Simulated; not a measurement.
# Simulated STM of Co monolayer on Ru(0001), started ferromagnetic, part 2 of 4

Wanted: filled- and empty-state images of Co monolayer on Ru(0001), started ferromagnetic.

Plane-wave DFT, PBE, built-in PAW (the session's first sound run).

So far, work function, upper face (eV): step 2 (relaxing the slab) 4.63.

### 3. Band densities for the images

This step: plane-wave DFT, PBE, built-in PAW; Tersoff-Hamann images.

In the Tersoff-Hamann model the current follows the density of the states between the Fermi level and the bias, at the tip's place. That density is a faint tail, so the mesh is dense, empty bands are added and converged tightly, and narrow windows give the spectrum.

input.yaml reads:

```yaml
crystal:
  lattice:
    - [5.4, 0.0, 0.0]
    - [1.35, 2.3382685902, 0.0]
    - [0.0, 0.0, 25.3778410959]
  atoms:
    - { symbol: Ru, position: [0.0, 0.0, 0.3349378684] }
    - { symbol: Ru, position: [0.5, 0.0, 0.3349378684] }
    - { symbol: Ru, position: [0.33333333, 0.66666667, 0.4192003551] }
    - { symbol: Ru, position: [0.83333333, 0.66666667, 0.4192003551] }
    - { symbol: Ru, position: [-1.6e-09, 1.6e-09, 0.5041210067] }
    - { symbol: Ru, position: [0.4999999984, 1.6e-09, 0.5041210067] }
    - { symbol: Ru, position: [0.3333333302, 0.6666666698, 0.5887068702] }
    - { symbol: Ru, position: [0.8333333302, 0.6666666698, 0.5887068702] }
    - { symbol: Co, position: [6.7e-09, -6.7e-09, 0.6672226377], spin: 3.0 }
    - { symbol: Co, position: [0.5000000067, -6.7e-09, 0.6672226377], spin: 3.0 }
magnetization:
  spin_polarized: true
kpoints:
  mp_grid: { grid: [12, 24, 1] }
hamiltonian:
  xc: pbe
scf:
  occupations: { method: fermi_dirac, width: 0.05 }
  convergence: { dr2_threshold: 1.0e-09 }
  n_extra_bands: 22
efield:
  axis: 3
  dipole_correction: true
  ramp_position: 0.97
  ramp_width: 0.06
output:
  band_densities:
    - { e_range: [-0.2, 0] }
    - { e_range: [-0.7, 0] }
    - { e_range: [-1.5, 0] }
    - { e_range: [0, 0.2] }
    - { e_range: [0, 0.7] }
    - { e_range: [0, 1.5] }
    - { e_range: [-2.0, -1.8] }
    - { e_range: [-1.8, -1.6] }
    - { e_range: [-1.6, -1.4] }
    - { e_range: [-1.4, -1.2] }
    - { e_range: [-1.2, -1.0] }
    - { e_range: [-1.0, -0.8] }
    - { e_range: [-0.8, -0.6] }
    - { e_range: [-0.6, -0.4] }
    - { e_range: [-0.4, -0.2] }
    - { e_range: [0.2, 0.4] }
    - { e_range: [0.4, 0.6] }
    - { e_range: [0.6, 0.8] }
    - { e_range: [0.8, 1.0] }
    - { e_range: [1.0, 1.2] }
    - { e_range: [1.2, 1.4] }
    - { e_range: [1.4, 1.6] }
    - { e_range: [1.6, 1.8] }
    - { e_range: [1.8, 2.0] }
  band_residual_tolerance: 0.0001
  dos: { projected: true, e_range: [-5, 4] }
  write_potential: true
  write_density: true
  volumetric_format: npy
```

On the command line:

```
$ dft run input.yaml --threads 8 --pin off --max-ram 12288MiB --backend cpu --events-out ev --progress --plain --runs-dir out
```

Numbers of over 12 decimals in the logs are rounded to 6 here.

Log:

```text
[...]
Crystal: 10 atoms, lattice volume = 320.437 Å³
Basis set: ecut = 420 eV, 6271 PW (Γ)
Bands: 103, of which v1, the nominal top of the filled ones, is band 81 counted from 1 (80 counted from 0)
Symmetry: 4 space group operations
k-points: 85 of 288 (time reversal used)
[...]
Starting moments: Σ|m| = 6 μB on 2 of 10 sites
[...]
SCF iter   1: F=—  HF=-57281.655074 eV  |F-HF|=—  |Δ(HF+E_count)|=         —  Δρ=5.31e-2 (↑4.66e-2 ↓5.31e-2)  dr2=4.83e1  dr2_m=3.09e0  M=3.836 μB ∫|m|=4.181 μB  β_m=0.83  ethr=3.10e-3  p=0.000 e·Å  D=9.83e-7 V/Å  ΔV_dip=-0.00 eV  dr2_dipole=1.49e1  V_vac-E_F(+/−)=6.08/6.08 eV  ⟨swp⟩=8.1  Hψ=77298  notcnv=0  defer=135
[...]
SCF iter  18: F=-57277.436766 eV  HF=-57277.436766 eV  |F-HF|=5.68e-10  |Δ(HF+E_count)|=  3.86e-10  Δρ=3.01e-7 (↑2.33e-7 ↓3.01e-7)  dr2=7.96e-10  dr2_m=5.61e-11  M=3.656 μB ∫|m|=4.365 μB  ethr=1.00e-12  p=0.030 e·Å  D=1.68e-2 V/Å  ΔV_dip=-0.43 eV  dr2_dipole=1.79e-11  V_vac-E_F(+/−)=4.63/5.05 eV  ⟨swp⟩=14.2  Hψ=82428  notcnv=0
SCF 1 converged in 18 iterations: F = -57277.436766 eV  dr2 = 7.96e-10
[...]
solved again in the potential of the output density, not every published eigenvalue holds within its bar: in spin ↑, 680 eigenvalues moved, the lowest at band 0; the one that moved furthest (k=68, band 11), published at -52.826 eV, moved by 0.00015 eV, against a bar of 0.00014 eV; in spin ↓, 680 eigenvalues moved, the lowest at band 0; the one that moved furthest (k=68, band 1), published at -87.434 eV, moved by 0.00 [...]
[...]
NSCF: frozen V_eff on 62 k-points
efield: sawtooth ramp at fractional position 0.9700 (kept from the solve that this one continues, or follows in the run), width 0.0600; the density the first Hamiltonian is built on has a dipole p = 0.030 e·Å; the dipole correction subtracts the counter field D = 1.68e-2 V/Å, which shifts the + side's vacuum level by -0.43 eV against the − side's; the planar-averaged density in the ramp window peaks in size at 7.3e-6 e/Å³
SCF converged after 18 iterations
Magnetization: 3.6562 μB (82.8281 up, 79.1719 down)
Absolute magnetization: 4.3670 μB (∫|ρ↑−ρ↓|, with the PAW one-centre terms)
[...]
Per-site moments (μB) at R_I (Å): [(0.058008, 1.091587), (0.058008, 1.091587), (0.0084818, 1.091587), (0.0084818, 1.091587), (-0.077198, 1.094324), (-0.077198, 1.094324), (0.149924, 1.043576), (0.149924, 1.043576), (1.725822, 1.043576), (1.725822, 1.043576)]
Free energy (F): -57277.436766 eV
[...]
Internal energy: -57277.328153 eV  (E = F + TS)
E sigma→0 (E₀):  -57277.382460 eV
Entropy (-TS):   -0.108613 eV (-10.861 meV/atom)
Fermi energy:    6.457087 eV
Dipole field:    D = 0.016806 V/Å  (p = 0.029762 e·Å, saw-weighted, corrected)
Work function:   Φ+ = 4.6259 eV   Φ− = 5.0524 eV
[...]
--- Band table (eV; the first three rows and the last of 170) ---
  k-point 0 ↑: bands = [... 77 lower, 5.4763, 5.7280, 5.7280, 6.5740, 6.5870, 6.5931, 6.5931, 6.6988, ... 18 higher]
  k-point 1 ↑: bands = [... 77 lower, 5.5369, 5.6847, 5.7113, 6.4022, 6.4870, 6.5804, 6.5852, 6.6089, ... 18 higher]
  k-point 2 ↑: bands = [... 77 lower, 5.4907, 5.5509, 5.6739, 6.1499, 6.1612, 6.4040, 6.4526, 6.5468, ... 18 higher]
  k-point 84 ↓: bands = [... 77 lower, 6.4136, 6.5345, 6.5345, 6.9290, 6.9290, 7.4118, 7.4118, 7.5267, ... 18 higher]
--- Band densities, each state counted as filled ---
  window                                       electrons  max residual (eV)  cut levels
  e_range: [-0.2, 0]                 0.937500 + 1.069444             5.2e-6           0
  e_range: [-0.7, 0]                 3.715278 + 4.225694             5.2e-6           0
  e_range: [-1.5, 0]                9.371528 + 11.097222             5.2e-6           0
  e_range: [0, 0.2]                  1.423611 + 1.715278             1.3e-5           0
  e_range: [0, 0.7]                  3.645833 + 5.274306             4.4e-5           0
  e_range: [0, 1.5]                 9.114583 + 12.326389             4.4e-5           0
  e_range: [-2, -1.8]                2.079861 + 1.868056             2.8e-6           0
  e_range: [-1.8, -1.6]              1.541667 + 1.625000             2.8e-6           0
  e_range: [-1.6, -1.4]              1.864583 + 0.961806             2.8e-6           0
  e_range: [-1.4, -1.2]              1.472222 + 1.371528             2.7e-6           0
  e_range: [-1.2, -1]                1.579861 + 1.638889             2.7e-6           0
  e_range: [-1, -0.8]                1.135417 + 2.097222             2.8e-6           0
  e_range: [-0.8, -0.6]              0.888889 + 2.416667             2.7e-6           0
  e_range: [-0.6, -0.4]              1.291667 + 1.104167             2.8e-6           0
  e_range: [-0.4, -0.2]              1.000000 + 0.895833             2.8e-6           0
  e_range: [0.2, 0.4]                0.795139 + 1.211806             1.3e-5           0
  e_range: [0.4, 0.6]                0.892361 + 1.611111             4.4e-5           0
  e_range: [0.6, 0.8]                1.013889 + 1.555556             3.7e-5           0
  e_range: [0.8, 1]                  1.527778 + 1.548611             4.3e-5           0
  e_range: [1, 1.2]                  1.253472 + 1.975694             3.4e-5           0
  e_range: [1.2, 1.4]                1.697917 + 1.666667             3.7e-5           0
  e_range: [1.4, 1.6]                1.031250 + 1.729167             3.5e-5           0
  e_range: [1.6, 1.8]                0.916667 + 0.906250             2.7e-5           0
  e_range: [1.8, 2]                  0.333333 + 0.447917             3.1e-5           0
```

The job ended after 7.9 min (8 threads of Arm Neoverse N1, shared host; peak memory 5.6 GiB).

This step gave:

- energy at zero smearing: -57277.3825 eV
- total moment: 3.656 μB
- work function, upper face: 4.626 eV
- work function, lower face: 5.052 eV
- dipole along the normal: 0.02976 e·Å
- decay constant at -0.2 V: 1.099 Å⁻¹
- decay constant at -0.7 V: 1.138 Å⁻¹
- decay constant at -1.5 V: 1.188 Å⁻¹
- decay constant at +0.2 V: 1.081 Å⁻¹
- decay constant at +0.7 V: 1.076 Å⁻¹
- decay constant at +1.5 V: 1.033 Å⁻¹
- step between the vacuum levels: -0.4265 eV

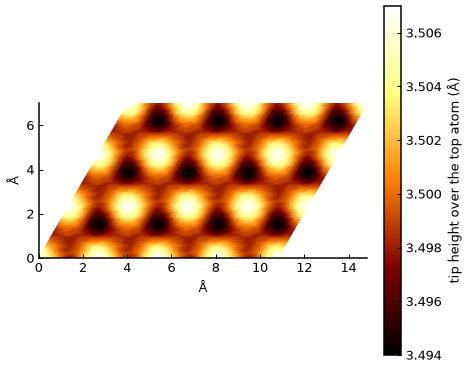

Tip height over the top atom over a1 and a2. Constant current at the density 5.639e-05 e/Å^3, sample bias +0.2 V, tip polarisation 0.4 along the up spin. The cell is repeated, with its origin at the lower left corner.

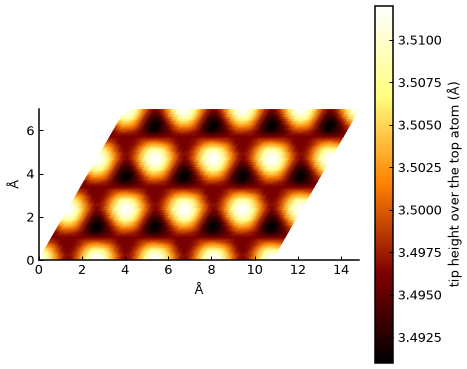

Tip height over the top atom over a1 and a2. Constant current at the density 1.904e-04 e/Å^3, sample bias +0.7 V. The cell is repeated, with its origin at the lower left corner.

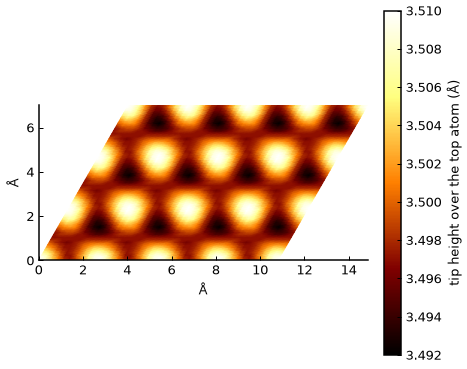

Tip height over the top atom over a1 and a2. Constant current at the density 1.742e-04 e/Å^3, sample bias +0.7 V, tip polarisation 0.4 along the up spin. The cell is repeated, with its origin at the lower left corner.

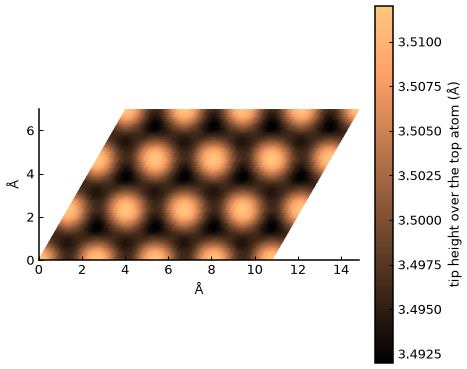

Tip height over the top atom over a1 and a2. Constant current at the density 4.076e-04 e/Å^3, sample bias +1.5 V, tip polarisation 0.4 along the up spin. The cell is repeated, with its origin at the lower left corner.

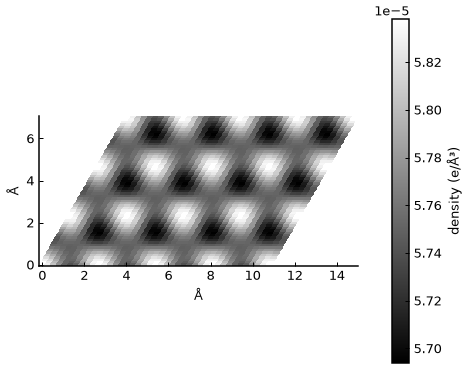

Density over a1 and a2. Constant height 3.5 Å over the top atom, sample bias +0.2 V. The cell is repeated, with its origin at the lower left corner.

Table of local density of states 4 A over the top atom by energy, zero at the Fermi level; values in e/(Å³ eV):

| energy (eV) | mean over the cell | over the first top atom | over the second top atom | over Co (atom 9) | over Ru (atom 7) |
| --- | --- | --- | --- | --- | --- |
| -1.90 | 6.2e-6 | 6.2e-6 | 6.2e-6 | 6.2e-6 | 6.3e-6 |
| -1.70 | 8.4e-6 | 8.3e-6 | 8.3e-6 | 8.3e-6 | 8.6e-6 |
| -1.50 | 1.6e-5 | 1.6e-5 | 1.6e-5 | 1.6e-5 | 1.6e-5 |
| -1.30 | 1.3e-5 | 1.2e-5 | 1.2e-5 | 1.2e-5 | 1.3e-5 |
| -1.10 | 1.8e-5 | 1.8e-5 | 1.8e-5 | 1.8e-5 | 1.8e-5 |
| -0.90 | 2.4e-5 | 2.3e-5 | 2.3e-5 | 2.3e-5 | 2.5e-5 |
| -0.70 | 4.0e-5 | 3.9e-5 | 3.9e-5 | 3.9e-5 | 4.1e-5 |
| -0.50 | 3.8e-5 | 3.8e-5 | 3.8e-5 | 3.8e-5 | 3.8e-5 |
| -0.30 | 6.1e-5 | 6.1e-5 | 6.1e-5 | 6.1e-5 | 6.2e-5 |
| -0.10 | 8.4e-5 | 8.5e-5 | 8.5e-5 | 8.5e-5 | 8.4e-5 |
| 0.10 | 9.9e-5 | 9.9e-5 | 9.9e-5 | 9.9e-5 | 9.8e-5 |
| 0.30 | 9.4e-5 | 9.5e-5 | 9.5e-5 | 9.5e-5 | 9.4e-5 |
| 0.50 | 8.8e-5 | 8.9e-5 | 8.9e-5 | 8.9e-5 | 8.7e-5 |
| 0.70 | 9.1e-5 | 9.4e-5 | 9.4e-5 | 9.4e-5 | 9.0e-5 |
| 0.90 | 8.6e-5 | 8.8e-5 | 8.8e-5 | 8.8e-5 | 8.5e-5 |
| 1.10 | 1.0e-4 | 1.1e-4 | 1.1e-4 | 1.1e-4 | 1.0e-4 |
| 1.30 | 1.1e-4 | 1.1e-4 | 1.1e-4 | 1.1e-4 | 1.1e-4 |
| 1.50 | 1.0e-4 | 1.0e-4 | 1.0e-4 | 1.0e-4 | 1.0e-4 |
| 1.70 | 1.6e-4 | 1.6e-4 | 1.6e-4 | 1.6e-4 | 1.6e-4 |
| 1.90 | 1.9e-4 | 1.9e-4 | 1.9e-4 | 1.9e-4 | 1.9e-4 |

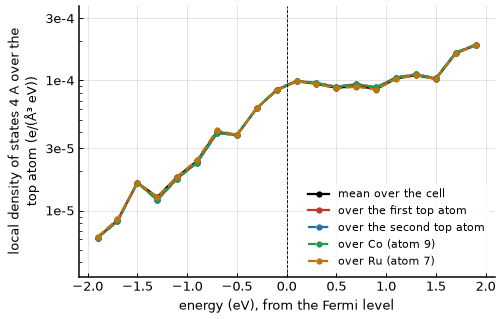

Local density of states 4 A over the top atom against energy.

Table of spin polarisation of the vacuum states at 4 A by energy, zero at the Fermi level:

| energy (eV) | mean over the cell | over the first top atom | over the second top atom | over Co (atom 9) | over Ru (atom 7) |
| --- | --- | --- | --- | --- | --- |
| -1.90 | 0.282 | 0.312 | 0.312 | 0.312 | 0.285 |
| -1.70 | 0.598 | 0.608 | 0.608 | 0.608 | 0.594 |
| -1.50 | 0.562 | 0.575 | 0.575 | 0.575 | 0.555 |
| -1.30 | -0.0506 | 0.00118 | 0.00118 | 0.00118 | -0.0643 |
| -1.10 | -0.0568 | 0.0272 | 0.0272 | 0.0272 | -0.0835 |
| -0.90 | 0.398 | 0.478 | 0.478 | 0.478 | 0.348 |
| -0.70 | -0.232 | -0.200 | -0.200 | -0.200 | -0.259 |
| -0.50 | -0.261 | -0.250 | -0.250 | -0.250 | -0.275 |
| -0.30 | -0.850 | -0.849 | -0.849 | -0.849 | -0.852 |
| -0.10 | 0.299 | 0.300 | 0.300 | 0.300 | 0.300 |
| 0.10 | -0.0585 | -0.0567 | -0.0567 | -0.0567 | -0.0586 |
| 0.30 | -0.602 | -0.604 | -0.604 | -0.604 | -0.601 |
| 0.50 | 0.0249 | 0.0118 | 0.0118 | 0.0118 | 0.0322 |
| 0.70 | 0.0311 | 0.00873 | 0.00873 | 0.00873 | 0.0436 |
| 0.90 | 0.0380 | 0.0286 | 0.0286 | 0.0286 | 0.0446 |
| 1.10 | 0.200 | 0.196 | 0.196 | 0.196 | 0.203 |
| 1.30 | -0.0709 | -0.0721 | -0.0721 | -0.0721 | -0.0708 |
| 1.50 | -0.0141 | -0.0138 | -0.0138 | -0.0138 | -0.0150 |
| 1.70 | 0.0885 | 0.0915 | 0.0915 | 0.0915 | 0.0865 |
| 1.90 | 0.0834 | 0.0827 | 0.0827 | 0.0827 | 0.0835 |

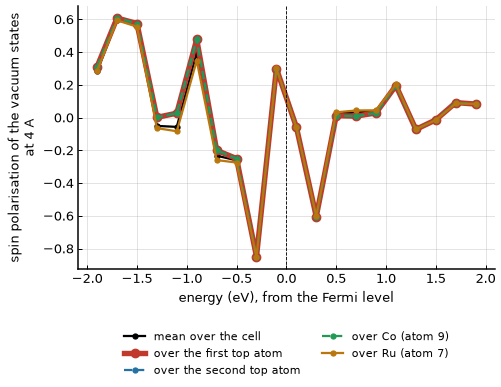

Spin polarisation of the vacuum states at 4 A against energy.

States from 0 to 1.5 eV. Planar mean of the window's density against height over the top atom:

| height over the top atom (Å) | planar mean of the window's density (e/Å³) |
| --- | --- |
| 1.50 | 0.0186 |
| 1.75 | 0.0122 |
| 2.00 | 0.00775 |
| 2.25 | 0.00485 |
| 2.50 | 0.00301 |
| 2.75 | 0.00185 |
| 3.00 | 0.00113 |
| 3.25 | 6.9e-4 |
| 3.50 | 4.1e-4 |
| 3.75 | 2.5e-4 |
| 4.00 | 1.5e-4 |
| 4.25 | 8.8e-5 |
| 4.50 | 5.2e-5 |
| 4.75 | 3.1e-5 |
| 5.00 | 1.8e-5 |
| 5.25 | 1.1e-5 |
| 5.50 | 6.3e-6 |
| 5.75 | 3.7e-6 |
| 6.00 | 2.2e-6 |
| 6.25 | 1.3e-6 |
| 6.50 | 7.5e-7 |
| 6.75 | 4.4e-7 |

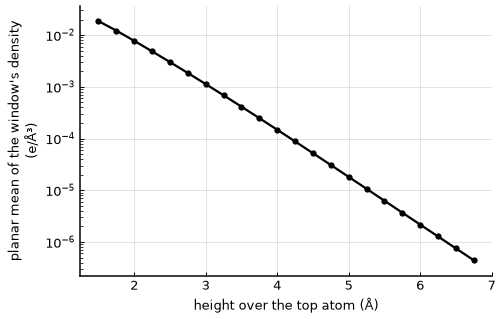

Planar mean of the window's density against height over the top atom.

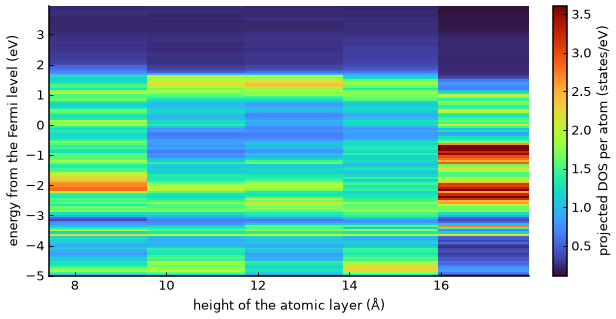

Projected DOS per atom over height of the atomic layer and energy from the Fermi level. Layers: Ru2 Ru2 Ru2 Ru2 Co2 from below.

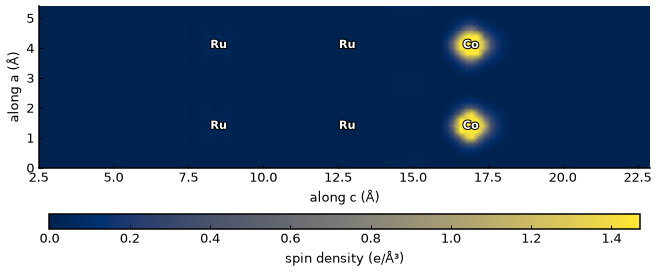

Spin density in the ca plane at fractional y = 0.000, with atoms of Ru and Co within 0.2 Å of it. The map starts off the cell's origin, so that atoms lie inside it. The far vacuum is left out of the map.

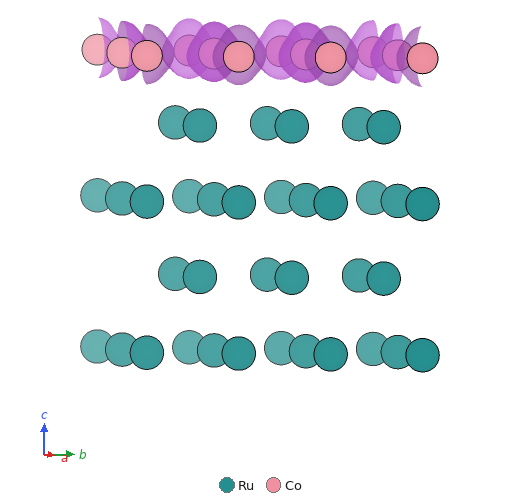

Surface of spin density = 0.16 e/Å³, which holds about 70 % of the integral of its size. 1×3×1 cells are drawn.

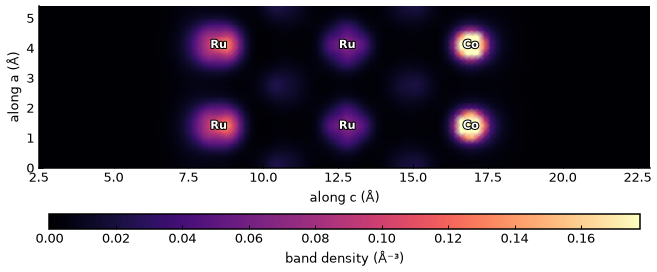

Band density in the ca plane at fractional y = 0.000, with atoms of Ru and Co within 0.2 Å of it. The map starts off the cell's origin, so that atoms lie inside it. The far vacuum is left out of the map.

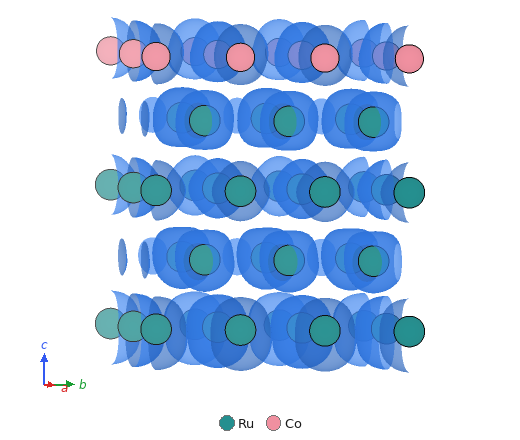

Surface of band density = 0.013 Å⁻³, which holds about 70 % of the integral of its size. 1×3×1 cells are drawn.

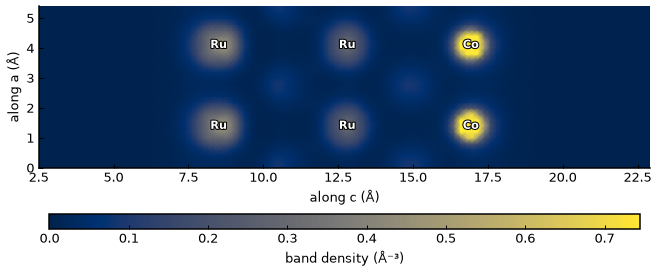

Band density in the ca plane at fractional y = 0.000, with atoms of Ru and Co within 0.2 Å of it. The map starts off the cell's origin, so that atoms lie inside it. The far vacuum is left out of the map.

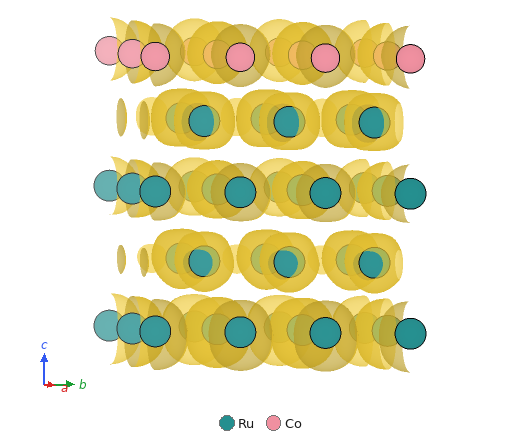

Surface of band density = 0.049 Å⁻³, which holds about 70 % of the integral of its size. 1×3×1 cells are drawn.

By hand: a state at energy E under a flat barrier decays with κ = 0.512 √(barrier in eV) Å⁻¹. For the window at +0.2 V the mean barrier is 4.63 − (+0.10) = 4.53 eV, so κ = 1.09 Å⁻¹ for states at the zone centre; the fit gives 1.08 Å⁻¹. The two agree.

Over the biases and setpoints the corrugation runs from 0.0029 to 0.024 Å.

[end of part 2 of 4]

[Logs are printed without paths, hosts, clocks, repeated set-up lines and the standing remarks that a program may print on its own settings, such as how far it seeks lower states.]

[Hosts, paths, dates, database ids (printed as entryN), source tags and the programs' standing remarks are cut or masked in the printed files.]
